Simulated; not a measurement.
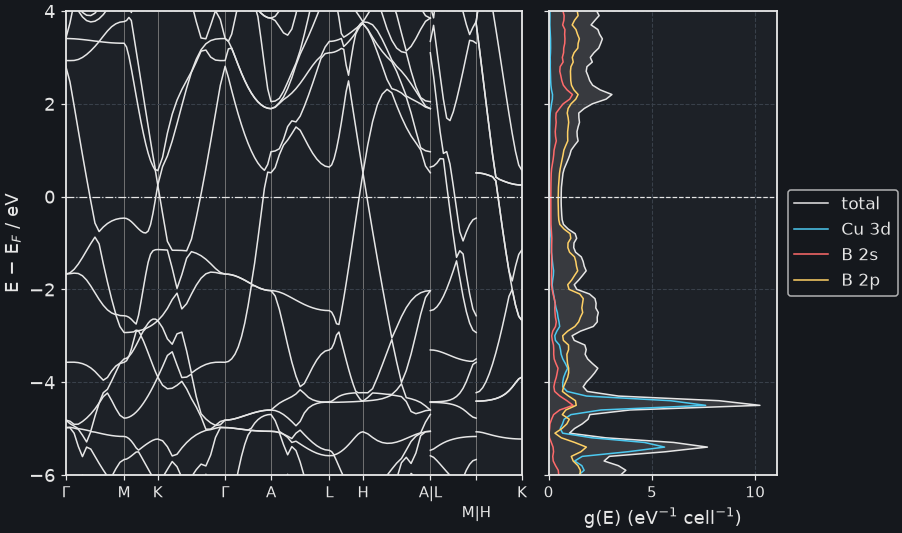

Band structure and density of states. Energies are counted from the Fermi level. The partial curves are projected on Löwdin-orthogonalised atomic shells.

Input of the run:

```
crystal:
  lattice:
    - [3.7826838804, 0.0, 0.0]
    - [-1.8913419402, 3.2759003349, 0.0]
    - [0.0, 0.0, 4.1648297878]
  atoms:
    - { symbol: Cu, position: [0.0, 0.0, 0.5] }
    - { symbol: B, position: [0.5, 0.0, 0.5] }
    - { symbol: B, position: [0.0, 0.5, 0.5] }
    - { symbol: B, position: [0.5, 0.5, 0.5] }
    - { symbol: B, position: [0.3333333333, 0.6666666667, 0.0] }
    - { symbol: B, position: [0.6666666667, 0.3333333333, 0.0] }
basis:
  ecutwfc: 420
kpoints:
  mp_grid: { grid: [12, 12, 10] }
  band_path:
    path:
      - [[0.0, 0.0, 0.0], [0.5, 0.0, 0.0], [0.33333333, 0.33333333, 0.0], [0.0, 0.0, 0.0], [0.0, 0.0, 0.5], [0.5, 0.0, 0.5], [0.33333333, 0.33333333, 0.5], [0.0, 0.0, 0.5]]
      - [[0.5, 0.0, 0.5], [0.5, 0.0, 0.0]]
      - [[0.33333333, 0.33333333, 0.5], [0.33333333, 0.33333333, 0.0]]
    npoints: 14
hamiltonian:
  xc: pbe
scf:
  occupations: { method: gaussian, width: 0.1 }
  n_extra_bands: 15
output:
  forces: true
  stress: true
  eigenvalues: true
  populations: true
  dos: { projected: true, de: 0.02, nscf_kmesh: { grid: [15, 15, 12] } }
  bader: true
  write_density: true
  write_potential: true
  elf: true
  volumetric_format: npy
```

Command:
```bash
dft run input.yaml --threads 1 --pin off --max-ram 2560MiB --backend cpu --events-out ev --progress --plain --runs-dir out
```

> Is there a gap at the Fermi level?

A metal: 3 bands cross the Fermi level along this path.

> What is the density of states at the Fermi level?

The density of states at the Fermi level is about 0.61 per eV and cell (mean within 0.25 eV), or 0.1 per atom.

> Which states dominate at the Fermi level?

By projected weight, the states within 0.3 eV of the Fermi level are B 2p (75 %) and B 2s (15 %).

The structure is an invented one, so it need not be a known or stable phase.

Timing: the PBE single point behind this (6 atoms in its input) took 56 s on one thread of Arm Neoverse V2, with a peak memory of 0.44 GiB. The host was shared, so the time is rough. The program was a development build.
